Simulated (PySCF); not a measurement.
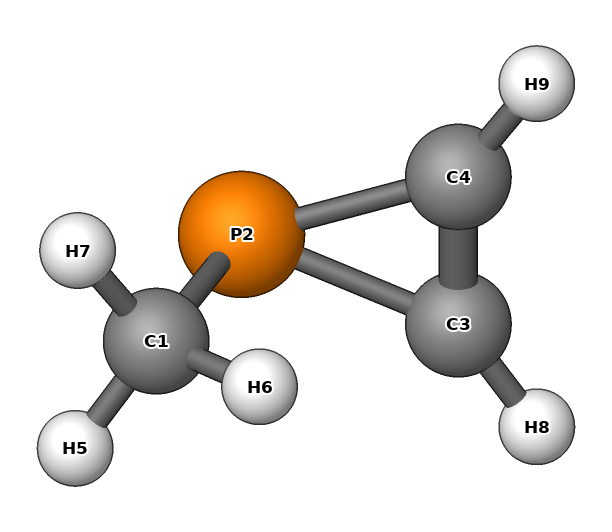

The thickness of each stick grows with its Mayer bond order. The computed structure is the end point of a GFN2-xTB optimisation. No frequency run is at hand to confirm it as a minimum. Level of theory: PBE0/pcSseg-1 (PySCF 2.14.0).

> Which bond has the highest Mayer bond order?

C3–C4, 1.73, at a length of 1.308 Å.

List the Mayer bond orders of C1–P2, C1–H6, C1–H5, P2–C3, C3–C4, C3–H8 (one bond of each equivalent set).

```tsv
bond	Mayer order	length (Å)
C1–P2	0.94	1.874
C1–H6	0.96	1.088
C1–H5	0.96	1.089
P2–C3	0.92	1.836
C3–C4	1.73	1.308
C3–H8	0.99	1.067
```

The geometry is semi-empirical. Around P such bond lengths and angles can be off by a tenth of an ångström or more and by several degrees, and values that hang on the shape move with them.

The PBE0/pcSseg-1 NMR shielding run behind this (9 atoms in its input) took 19 s of wall time on one thread (processor not recorded).
